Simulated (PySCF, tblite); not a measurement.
# C₆H₁₃PSi: geometry, infrared bands and NMR shifts

What infrared bands and NMR shifts should C₆H₁₃PSi (`C[C@@H]1[C@H]([SiH3])P1C1CC1`) show?

The runs use tblite 0.8.0 and PySCF 2.14.0, with density-fitted response routines of our own; the level of theory stands in each step. All values are computed, except where a source is named. Atoms are numbered from 0 throughout.

### Step 1. The starting structure

21 atoms, charge 0, multiplicity 1; geometry from: force field or distance geometry start.

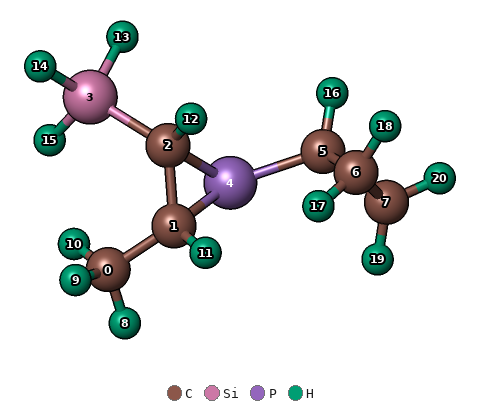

The starting geometry (carbon brown, silicon pink, phosphorus purple, hydrogen teal), atoms numbered; sticks join atoms by distance.

### Step 2. Geometry optimisation with GFN2-xTB

Job settings and geometry (Å):

```
{"job": {"kind": "relax", "xc": "GFN2-xTB", "basis": "xTB"}, "charge": 0, "multiplicity": 1}
C     -1.935600    -1.613800    -0.701800
C     -0.759700    -0.976200    -0.020100
C     -0.945400     0.347400     0.635900
Si    -2.431400     1.417200     0.279300
P      0.225600     0.329400    -0.814700
C      1.906900     0.811000    -0.276600
C      2.549400    -0.072200     0.777200
C      3.125000    -0.001500    -0.609600
H     -1.583600    -2.319900    -1.491500
H     -2.517500    -2.214100     0.056800
H     -2.598000    -0.892300    -1.209100
H     -0.143900    -1.747500     0.532600
H     -0.535300     0.438600     1.656600
H     -1.902400     2.777900     0.065000
H     -3.369800     1.456600     1.424500
H     -3.149900     1.060600    -0.924400
H      2.020900     1.911800    -0.076900
H      1.895300    -0.930300     1.063900
H      3.048500     0.519000     1.590900
H      3.011200    -0.849100    -1.300200
H      4.080400     0.564400    -0.658300
```

Command:

```console
$ OMP_NUM_THREADS=1 python probes_run.py task.json out
```

One launch serves the whole session: the jobs run in the order shown.

Standard output:

```text
step      E/eV     max force
  0    -643.02080    2.968
  1    -643.32561    1.595
  2    -643.46065    0.802
  3    -643.52098    0.767
  4    -643.58066    0.615
  5    -643.61973    0.478
  6    -643.65325    0.439
  7    -643.67999    0.418
  8    -643.70786    0.381
  9    -643.73588    0.401
 10    -643.75846    0.312
 11    -643.77360    0.332
 12    -643.78596    0.332
 13    -643.79915    0.280
 14    -643.81234    0.265
 15    -643.82226    0.207
 16    -643.82887    0.174
 17    -643.83484    0.182
 18    -643.84160    0.211
 19    -643.84801    0.198
 20    -643.85257    0.137
 21    -643.85588    0.128
 22    -643.85955    0.139
 23    -643.86467    0.205
 24    -643.87080    0.220
 25    -643.87670    0.157
 26    -643.88177    0.161
 27    -643.88658    0.183
 28    -643.89135    0.183
 29    -643.89547    0.147
 30    -643.89851    0.127
 31    -643.90093    0.129
 32    -643.90329    0.118
 33    -643.90547    0.094
 34    -643.90727    0.088
 35    -643.90882    0.090
 36    -643.91037    0.090
 37    -643.91191    0.088
 38    -643.91323    0.081
 39    -643.91427    0.086
 40    -643.91526    0.077
 41    -643.91648    0.078
 42    -643.91806    0.116
 43    -643.91998    0.122
 44    -643.92200    0.113
 45    -643.92368    0.069
 46    -643.92484    0.071
 47    -643.92572    0.087
 48    -643.92653    0.080
 49    -643.92728    0.059
 50    -643.92797    0.057
 51    -643.92868    0.066
 52    -643.92952    0.086
 53    -643.93051    0.085
 54    -643.93145    0.065
 55    -643.93212    0.053
 56    -643.93260    0.044
 57    -643.93312    0.051
 58    -643.93372    0.057
 59    -643.93424    0.053
 60    -643.93459    0.043
 61    -643.93485    0.036
 62    -643.93512    0.034
 63    -643.93540    0.040
 64    -643.93567    0.045
 65    -643.93591    0.032
 66    -643.93619    0.048
 67    -643.93658    0.063
 68    -643.93706    0.059
 69    -643.93749    0.050
 70    -643.93781    0.037
 71    -643.93808    0.039
 72    -643.93845    0.056
 73    -643.93894    0.072
 74    -643.93944    0.065
 75    -643.93980    0.040
 76    -643.94006    0.038
 77    -643.94036    0.048
 78    -643.94079    0.069
 79    -643.94131    0.070
 80    -643.94178    0.042
 81    -643.94211    0.042
 82    -643.94244    0.038
 83    -643.94283    0.045
 84    -643.94316    0.040
 85    -643.94343    0.032
 86    -643.94365    0.032
 87    -643.94388    0.030
 88    -643.94415    0.034
 89    -643.94443    0.041
 90    -643.94472    0.041
 91    -643.94503    0.046
 92    -643.94541    0.049
 93    -643.94587    0.050
 94    -643.94636    0.049
 95    -643.94686    0.047
 96    -643.94736    0.048
 97    -643.94789    0.058
 98    -643.94844    0.078
 99    -643.94883    0.068
100    -643.94939    0.061
101    -643.94983    0.041
102    -643.95052    0.050
103    -643.95091    0.055
104    -643.95162    0.062
105    -643.95220    0.076
106    -643.95278    0.067
107    -643.95338    0.083
108    -643.95403    0.073
109    -643.95503    0.090
110    -643.95559    0.099
111    -643.95653    0.094
112    -643.95721    0.071
113    -643.95787    0.051
114    -643.95850    0.050
115    -643.95917    0.066
116    -643.95980    0.105
117    -643.96046    0.048
118    -643.96105    0.036
119    -643.96135    0.057
120    -643.96188    0.070
121    -643.96269    0.076
122    -643.96370    0.054
123    -643.96461    0.052
124    -643.96522    0.047
125    -643.96557    0.043
126    -643.96583    0.038
127    -643.96608    0.031
128    -643.96637    0.031
129    -643.96669    0.034
130    -643.96700    0.036
131    -643.96724    0.033
132    -643.96745    0.030
133    -643.96762    0.033
134    -643.96781    0.035
135    -643.96804    0.038
136    -643.96832    0.040
137    -643.96866    0.040
138    -643.96904    0.045
139    -643.96950    0.053
140    -643.97008    0.060
141    -643.97076    0.070
142    -643.97147    0.069
143    -643.97219    0.064
144    -643.97307    0.069
145    -643.97421    0.097
146    -643.97581    0.118
147    -643.97782    0.128
148    -643.97971    0.067
149    -643.98081    0.125
150    -643.98198    0.074
151    -643.98286    0.070
152    -643.98424    0.074
153    -643.98517    0.087
154    -643.98636    0.093
155    -643.98734    0.077
156    -643.98823    0.066
157    -643.98900    0.040
158    -643.98958    0.047
159    -643.99006    0.066
160    -643.99065    0.070
161    -643.99122    0.053
162    -643.99170    0.049
163    -643.99215    0.041
164    -643.99256    0.044
165    -643.99291    0.039
166    -643.99322    0.046
167    -643.99351    0.039
168    -643.99390    0.048
169    -643.99435    0.047
170    -643.99480    0.038
171    -643.99518    0.030
172    -643.99543    0.038
173    -643.99567    0.032
174    -643.99595    0.033
175    -643.99639    0.046
176    -643.99705    0.063
177    -643.99786    0.075
178    -643.99880    0.070
179    -643.99966    0.076
180    -644.00035    0.065
181    -644.00090    0.051
182    -644.00138    0.058
183    -644.00183    0.057
184    -644.00229    0.057
185    -644.00266    0.040
186    -644.00291    0.041
187    -644.00307    0.024
188    -644.00319    0.025
189    -644.00330    0.021
190    -644.00346    0.026
191    -644.00357    0.027
192    -644.00376    0.031
193    -644.00395    0.035
194    -644.00417    0.036
195    -644.00440    0.037
196    -644.00463    0.031
197    -644.00482    0.035
198    -644.00482    0.043
199    -644.00508    0.030
200    -644.00518    0.021
201    -644.00538    0.026
202    -644.00557    0.036
203    -644.00585    0.046
204    -644.00615    0.041
205    -644.00547    0.126
206    -644.00648    0.021
207    -644.00663    0.020
208    -644.00669    0.094
209    -644.00707    0.024
210    -644.00720    0.027
211    -644.00720    0.119
212    -644.00776    0.030
213    -644.00799    0.022
214    -644.00640    0.198
215    -644.00868    0.030
216    -644.00898    0.027
217    -644.00206    0.366
218    -644.00933    0.029
219    -644.00958    0.032
220    -644.00446    0.343
221    -644.00998    0.032
222    -644.01027    0.035
223    -644.00464    0.354
224    -644.01063    0.033
225    -644.01091    0.035
226    -644.00521    0.346
227    -644.01128    0.032
228    -644.01156    0.033
229    -644.00570    0.367
230    -644.01194    0.028
231    -644.01223    0.029
232    -644.00633    0.337
233    -644.01263    0.030
234    -644.01292    0.031
235    -644.00848    0.362
236    -644.01337    0.034
237    -644.01366    0.034
238    -644.01169    0.220
239    -644.01416    0.046
240    -644.01444    0.045
241    -644.01429    0.176
242    -644.01502    0.045
243    -644.01524    0.049
244    -644.01574    0.092
245    -644.01619    0.064
246    -644.01650    0.024
247    -644.01694    0.062
248    -644.01720    0.031
249    -644.01760    0.047
250    -644.01823    0.055
251    -644.01846    0.107
252    -644.01591    0.208
253    -644.01910    0.084
254    -644.01932    0.040
255    -644.01963    0.045
256    -644.02001    0.023
257    -644.02010    0.023
258    -644.02033    0.051
259    -644.02048    0.047
260    -644.02062    0.034
261    -644.02076    0.025
262    -644.02092    0.025
263    -644.02096    0.025
264    -644.02104    0.030
265    -644.02109    0.013
266    -644.02115    0.018
267    -644.02122    0.014
268    -644.02126    0.017
269    -644.02129    0.012
270    -644.02131    0.013
271    -644.02133    0.013
272    -644.02135    0.013
273    -644.02137    0.011
274    -644.02139    0.010
275    -644.02140    0.011
276    -644.02142    0.009
```

Relaxation path: (not every step is listed)

```
step  energy from step 0 (eV)  largest force (eV/Å)
   0                   0.0000                2.9680
   1                  -0.3048                1.5946
   2                  -0.4398                0.8024
   3                  -0.5002                0.7667
   4                  -0.5599                0.6152
   5                  -0.5989                0.4780
   6                  -0.6324                0.4387
   7                  -0.6592                0.4178
   8                  -0.6871                0.3815
  34                  -0.8865                0.0878
  60                  -0.9138                0.0433
  86                  -0.9229                0.0319
 112                  -0.9364                0.0708
 138                  -0.9482                0.0455
 164                  -0.9718                0.0436
 190                  -0.9827                0.0258
 216                  -0.9882                0.0267
 242                  -0.9942                0.0455
 268                  -1.0005                0.0171
 271                  -1.0005                0.0127
 272                  -1.0005                0.0128
 273                  -1.0006                0.0109
 274                  -1.0006                0.0102
 275                  -1.0006                0.0112
 276                  -1.0006                0.0092
```

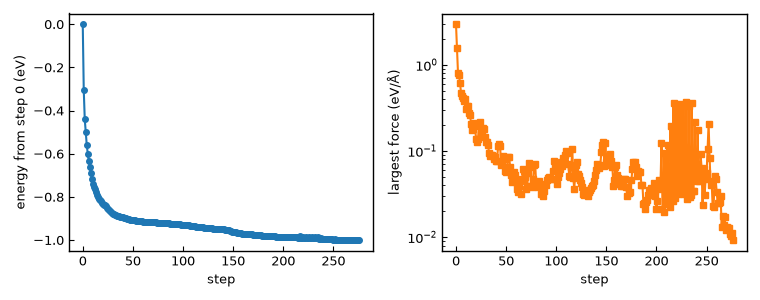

Energy and largest force along the relaxation.

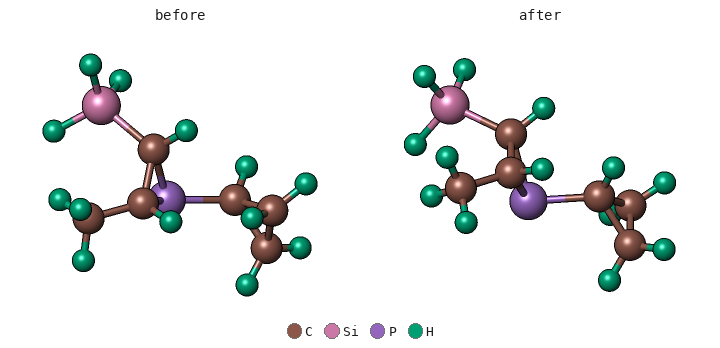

The geometry before (left) and after (right).

Distances of close pairs at the start and the end, largest changes first:

| bond | before (Å) | after (Å) | change (Å) |
| --- | --- | --- | --- |
| C6–H18 | 1.123 | 1.080 | -0.043 |
| C1–H11 | 1.131 | 1.089 | -0.042 |
| C0–H9 | 1.129 | 1.090 | -0.039 |
| C5–H16 | 1.125 | 1.086 | -0.038 |
| C6–H17 | 1.116 | 1.081 | -0.036 |
| C7–H20 | 1.111 | 1.080 | -0.031 |
| C1–P4 | 1.818 | 1.849 | +0.031 |
| C0–H8 | 1.116 | 1.089 | -0.027 |

The next job starts from the end point, and lists it.

### Step 3. Vibrational analysis with GFN2-xTB

Job settings and geometry (Å):

```
{"job": {"kind": "ir", "xc": "GFN2-xTB", "basis": "xTB"}, "charge": 0, "multiplicity": 1}
C     -2.049782    -1.657365     0.109940
C     -0.883588    -0.792136     0.516682
C     -0.950948     0.702869     0.339450
Si    -2.452602     1.556109    -0.420443
P      0.268214    -0.150042    -0.779367
C      1.796686     0.030829     0.243299
C      3.038094    -0.688532    -0.205412
C      2.952206     0.795050    -0.339914
H     -1.749548    -2.703089     0.065910
H     -2.860245    -1.562823     0.833081
H     -2.426487    -1.366109    -0.867644
H     -0.402384    -1.135237     1.431118
H     -0.472428     1.272503     1.132623
H     -2.178771     2.993985    -0.430224
H     -3.629766     1.282807     0.411019
H     -2.692685     1.087348    -1.785753
H      1.633977     0.120107     1.313526
H      2.981229    -1.282348    -1.106416
H      3.688071    -1.105909     0.549549
H      2.837865     1.207264    -1.332140
H      3.543973     1.411663     0.320644
```

Standard output:

```text
mode    cm-1     km/mol
  1      23.1      0.11
  2      95.5      0.39
  3     105.9      0.17
  4     120.7      0.15
  5     153.5      0.10
  6     188.1      0.74
  7     208.6      0.33
  8     267.1      0.30
  9     293.3      0.01
 10     296.4      0.17
 11     420.6      2.41
 12     514.0     34.59
 13     558.1     55.41
 14     661.7     19.73
 15     676.8     46.56
 16     679.7     16.11
 17     739.8      7.80
 18     778.0    170.46
 19     788.0    259.45
 20     797.1    419.71
 21     804.0      3.16
 22     826.7      2.83
 23     921.5      4.37
 24     951.5      2.74
 25     957.1      5.81
 26     968.9     15.70
 27     991.5     18.89
 28    1027.7     11.73
 29    1057.2      0.62
 30    1067.2      0.24
 31    1069.4      1.69
 32    1075.5     22.77
 33    1083.8      0.48
 34    1151.4      0.09
 35    1183.2      6.34
 36    1221.9      6.56
 37    1235.8     35.62
 38    1320.7      8.50
 39    1323.8      7.41
 40    1408.7      3.33
 41    1436.7      0.14
 42    1479.5      0.14
 43    1487.2      3.18
 44    1492.6      3.81
 45    2233.0    336.68
 46    2260.8    344.59
 47    2261.6    196.30
 48    2964.1     15.34
 49    2979.0     14.18
 50    2987.6     30.70
 51    2993.7     40.48
 52    3019.8     31.52
 53    3036.6     21.02
 54    3075.6      6.60
 55    3076.4     15.26
 56    3077.6     27.35
 57    3094.6     63.25
```

Which atoms move in the most intense modes:

| cm⁻¹ | km/mol | atoms |
| --- | --- | --- |
| 558 | 55.4 | H13 39 %, H14 23 %, C1 13 %, Si3 12 % |
| 778 | 170.5 | H14 48 %, H13 37 % |
| 788 | 259.4 | H15 47 %, H14 29 %, H13 17 % |
| 797 | 419.7 | H13 36 %, H15 34 %, H14 17 %, Si3 11 % |
| 2233 | 336.7 | H14 96 % |
| 2261 | 344.6 | H15 77 %, H13 19 % |
| 2262 | 196.3 | H13 78 %, H15 20 % |
| 3095 | 63.2 | H18 26 %, H20 24 %, H19 20 %, H17 19 % |

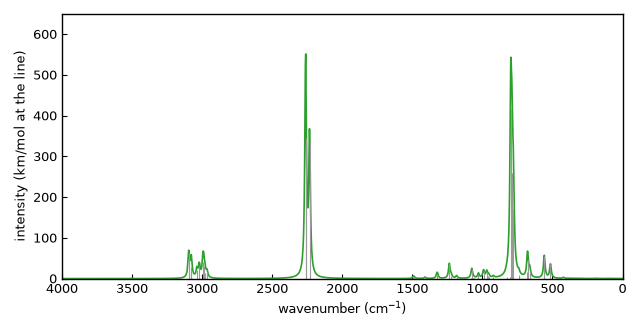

The infrared spectrum from these modes, unscaled. Lines are broadened to a width of 14 cm⁻¹ (Lorentzian).

### Step 4. NMR shieldings: PBE0/pcSseg-1

Settings changed since step 3:

```diff
@@ -1,2 +1,2 @@
-{"job": {"kind": "ir", "xc": "GFN2-xTB", "basis": "xTB"}, "charge": 0, "multiplicity": 1}
+{"job": {"kind": "nmr", "xc": "PBE0", "basis": "pcSseg-1"}, "charge": 0, "multiplicity": 1}
 C     -2.049782    -1.657365     0.109940
```

Level: GIAO PBE0/pcSseg-1 NMR shielding, non-relativistic, gas phase.

Standard output:

```text
coarse grid: 17824 points
cycle   1  E = -866.5601946825  dE =  9.184e-01  |g| = 4.158e-01  |ddm| = 4.196e+00
cycle   2  E = -866.5432392996  dE =  1.696e-02  |g| = 4.913e-01  |ddm| = 8.365e-01
cycle   3  E = -866.6059087395  dE = -6.267e-02  |g| = 7.013e-02  |ddm| = 5.420e-01
cycle   4  E = -866.6069292128  dE = -1.020e-03  |g| = 3.768e-02  |ddm| = 1.446e-01
cycle   5  E = -866.6073019099  dE = -3.727e-04  |g| = 6.213e-03  |ddm| = 4.639e-02
cycle   6  E = -866.6073094418  dE = -7.532e-06  |g| = 2.946e-03  |ddm| = 9.794e-03
final grid: 160936 points
cycle   7  E = -866.6564855474  dE = -4.984e-05  |g| = 1.105e-02  |ddm| = 4.167e-02
cycle   8  E = -866.6564626349  dE =  2.291e-05  |g| = 1.458e-02  |ddm| = 2.552e-02
cycle   9  E = -866.6565172200  dE = -5.459e-05  |g| = 8.819e-04  |ddm| = 1.574e-02
cycle  10  E = -866.6565174021  dE = -1.821e-07  |g| = 3.663e-04  |ddm| = 1.685e-03
cycle  11  E = -866.6565174342  dE = -3.201e-08  |g| = 1.021e-04  |ddm| = 4.311e-04
cycle  12  E = -866.6565174366  dE = -2.438e-09  |g| = 3.678e-05  |ddm| = 1.560e-04
cycle  13  E = -866.6565174369  dE = -3.549e-10  |g| = 6.093e-06  |ddm| = 4.838e-05
converged SCF energy = -866.6565174369

GIAO shielding tensors (ppm)
atom      isotropic    diamagn.    paramagn.     s11        s22        s33       span
  0 C      168.039     245.860     -77.821    156.530    159.415    188.170     31.640
  1 C      160.877     258.201     -97.323    126.629    159.110    196.892     70.263
  2 C      176.732     262.529     -85.797    147.553    172.128    210.515     62.962
  3 Si     422.316     880.488    -458.172    388.367    413.963    464.617     76.249
  4 P      526.881     968.357    -441.476    299.580    355.791    925.272    625.692
  5 C      168.842     249.868     -81.027    136.339    142.952    227.233     90.894
  6 C      181.579     255.760     -74.181    151.242    178.747    214.749     63.508
  7 C      181.621     255.235     -73.614    150.794    178.667    215.403     64.609
  8 H       29.836      29.302       0.534     24.425     27.482     37.600     13.175
  9 H       29.967      29.162       0.805     24.720     27.309     37.872     13.152
 10 H       31.231      30.938       0.293     26.295     29.799     37.600     11.305
 11 H       30.073      35.439      -5.367     23.254     29.244     37.719     14.465
 12 H       31.258      35.672      -4.415     24.202     29.243     40.328     16.127
 13 H       27.481      28.996      -1.515     23.886     25.243     33.314      9.429
 14 H       27.504      28.970      -1.466     23.161     25.634     33.717     10.556
 15 H       28.114      29.401      -1.287     24.093     26.651     33.598      9.505
 16 H       32.343      34.310      -1.966     24.298     31.987     40.745     16.447
 17 H       31.421      32.154      -0.733     25.471     29.191     39.602     14.131
 18 H       31.138      30.905       0.233     25.210     26.188     42.014     16.804
 19 H       31.463      32.115      -0.653     25.541     29.218     39.629     14.089
 20 H       31.150      30.921       0.229     25.283     26.186     41.981     16.698
```

It took 42 s on 1 thread of Arm Neoverse V1, shared host; peak memory 1 GiB.

The references, computed at this level on geometries of the same kind, shield at (ppm): 1H TMS 31.72, 13C TMS 186.9, 29Si TMS 349.2, 31P H3PO4 318.4. Their shielding less the atom's gives the shift. The references are single molecules in the gas phase, so shifts against H2O, NH3, PH3, H3PO4 or CFCl3 are not on the usual liquid scales and can be off by tens of ppm. Atoms listed in one row are averaged.

```csv
atoms,environment,σ (ppm),δ (ppm),δ scaled to CDCl3
C1,three-membered-ring carbon,160.9,26.0,23.5
C0,methyl carbon,168.0,18.9,16.5
C5,three-membered-ring carbon,168.8,18.1,15.7
C2,three-membered-ring carbon,176.7,10.2,8.0
C6,three-membered-ring carbon,181.6,5.3,3.3
C7,three-membered-ring carbon,181.6,5.3,3.3
"H13, H14, H15",hydrogen on a silicon bonded to C,27.70,4.02,–
H11,hydrogen on a three-membered-ring carbon,30.07,1.64,1.66
"H8, H9, H10",hydrogen on a methyl carbon,30.34,1.37,1.40
H18,hydrogen on a three-membered-ring carbon,31.14,0.58,0.65
H20,hydrogen on a three-membered-ring carbon,31.15,0.57,0.64
H12,hydrogen on a three-membered-ring carbon,31.26,0.46,0.54
H17,hydrogen on a three-membered-ring carbon,31.42,0.30,0.38
H19,hydrogen on a three-membered-ring carbon,31.46,0.25,0.34
H16,hydrogen on a three-membered-ring carbon,32.34,-0.63,-0.49
Si3,"silicon bonded to C, 3 H",422.3,-73.2,–
P4,"phosphorus bonded to 3 C, in a 3-membered ring",526.9,-208.5,–
```

The scaled column applies a straight-line fit of computed shieldings to shifts measured in CDCl3 (root-mean-square error 0.16 ppm for H, 1.9 ppm for C).

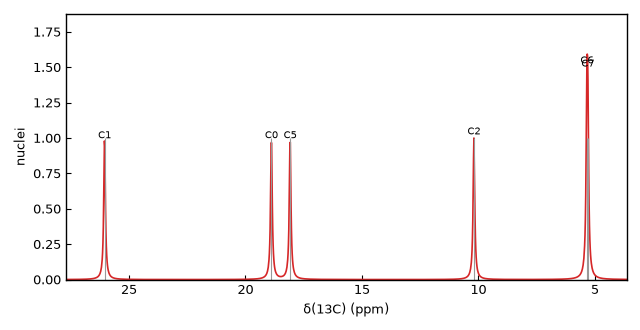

13C lines at the computed shifts, without couplings. Lines are broadened to a width of 0.08 ppm (Lorentzian).

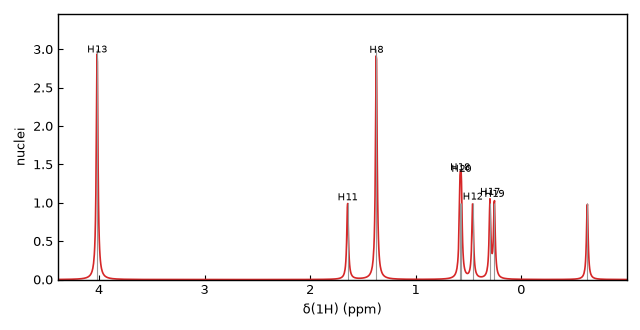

1H lines at the computed shifts, without couplings. Lines are broadened to a width of 0.02 ppm (Lorentzian).

Charges from the same density, by scheme (e):

```csv
atoms,Mulliken,IAO,Hirshfeld,ESP fit
C0,-0.18,-0.42,-0.12,-0.46
C1,-0.43,-0.25,-0.07,0.12
C2,-0.63,-0.56,-0.17,-0.25
Si3,0.55,0.60,0.30,0.36
P4,0.45,0.40,0.13,-0.18
C5,-0.50,-0.32,-0.09,0.08
C6,-0.19,-0.29,-0.09,-0.39
C7,-0.19,-0.29,-0.09,-0.26
```

Mulliken charges:

C0 -0.18; C1 -0.43; C2 -0.63; Si3 0.55; P4 0.45; C5 -0.50; C6 -0.19; C7 -0.19; H8 0.13; H9 0.12; H10 0.12; H11 0.14; H12 0.17; H13 -0.09; H14 -0.09; H15 -0.08; H16 0.14; H17 0.13; H18 0.13; H19 0.13; H20 0.13

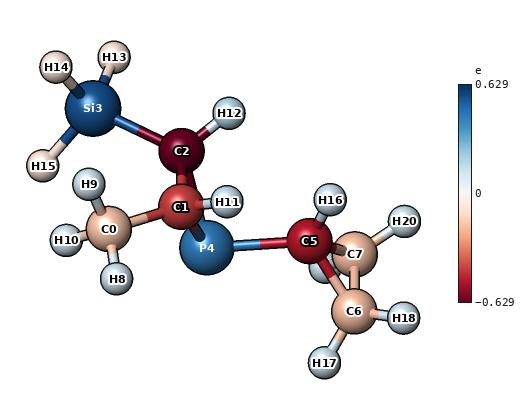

Mulliken charges, as colours on the atoms.

Mayer bond orders: C0–C1 1.04, C1–C2 0.91, C2–Si3 0.87, C2–P4 0.90, P4–C5 0.91, C5–C6 0.94, C6–C7 0.98, P4–C1 0.90, C7–C5 0.94.

Ring of atoms C1, C2, P4: NICS(0) -39.5, NICS(1) -9.3, NICS(1)zz -23.1 ppm (means of both faces).

In rings of three or four atoms NICS is ruled by the nearby σ bonds, so it says little on aromaticity.

Ring of atoms C5, C6, C7: NICS(0) -44.8, NICS(1) -9.2, NICS(1)zz -23.2 ppm (means of both faces).

In rings of three or four atoms NICS is ruled by the nearby σ bonds, so it says little on aromaticity.

### Step 5. Results

| quantity | value |
| --- | --- |
| strongest single infrared mode (GFN2-xTB) | 797 cm⁻¹, 420 km/mol |
| zero-point energy (GFN2-xTB) | 104.3 kcal/mol |
| 13C shifts against TMS (PBE0/pcSseg-1) | 26.0, 18.9, 18.1, 10.2, 5.3, 5.3 ppm |
| 1H shifts against TMS (PBE0/pcSseg-1, means over atoms taken as alike) | 4.02, 1.64, 1.37, 0.58, 0.57, 0.46, 0.30, 0.25, -0.63 ppm |
| 29Si shifts against TMS (PBE0/pcSseg-1) | -73.2 ppm |
| 31P shifts against H3PO4 (PBE0/pcSseg-1) | -208.5 ppm |

What this shows: Relaxing lowered the energy by 1.001 eV in 276 steps; the close pair that moved most is C6–H18, from 1.123 to 1.080 Å. All 57 modes are real, so the xTB geometry is a minimum. The strongest single mode, at 797 cm⁻¹, is carried by H13, H15, H14, Si3. Unscaled tight-binding wavenumbers are off by several per cent, some by more. Its intensities can rank the bands wrongly. At PBE0/pcSseg-1: The largest span, 626 ppm, is at P4, where the paramagnetic term is -441 ppm.
